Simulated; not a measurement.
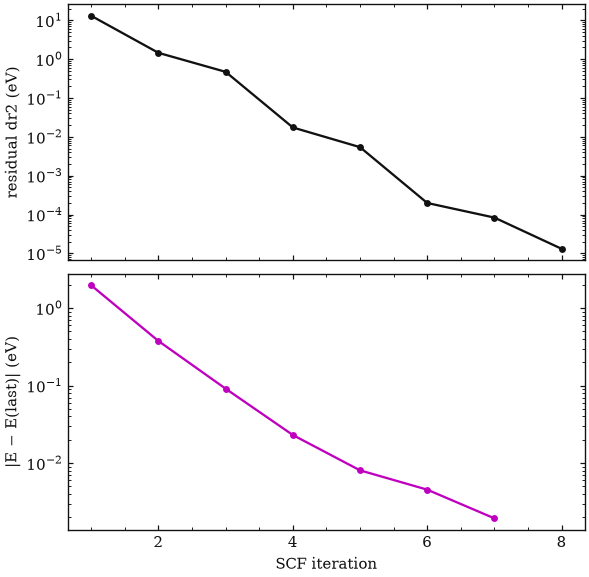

The plot shows the SCF iterations of a calculation: density residual dr2, distance of the Harris–Foulkes energy from its last value.

Ru2C (6 atoms in the cell), run with an electronic-structure code.

```
crystal:
  lattice:
    - [0.0, 3.502054076, 3.502054076]
    - [3.502054076, 0.0, 3.502054076]
    - [3.502054076, 3.502054076, 0.0]
  atoms:
    - { symbol: Ru, position: [0.125, 0.125, 0.125], spin: 0.45, spin_axis: [0, 0, 1] }
    - { symbol: Ru, position: [0.625, 0.125, 0.125], spin: 0.45, spin_axis: [0, 0, 1] }
    - { symbol: Ru, position: [0.125, 0.125, 0.625], spin: 0.45, spin_axis: [0, 0, 1] }
    - { symbol: Ru, position: [0.125, 0.625, 0.125], spin: 0.45, spin_axis: [0, 0, 1] }
    - { symbol: C, position: [0.5, 0.5, 0.5] }
    - { symbol: C, position: [0.75, 0.75, 0.75] }
basis:
  ecutwfc: 420
kpoints:
  mp_grid: { grid: [10, 10, 10] }
hamiltonian:
  xc: pbe
  pseudopotentials: { kind: paw_fr }
scf:
  occupations: { method: gaussian, width: 0.1 }
output:
  forces: true
  eigenvalues: true
  stress: true
magnetization:
  noncollinear: true
  spin_orbit: true
```

Command:
```bash
dft run input.yaml --threads 1 --pin off --max-ram 2560MiB --backend cpu --events-out ev --progress --plain --runs-dir out
```

How did this run end?

It was still iterating, at step 8, when the time limit ended it. The residual is still falling at the last step (down to 1.3 × 10⁻⁵).

Run time: the run behind this (6 atoms in its input) was stopped at its time limit after 64 s of wall time on one thread of AMD EPYC 9R45 (Zen 5), with a peak memory of 1.4 GiB. The host was shared, and the program was a development build.
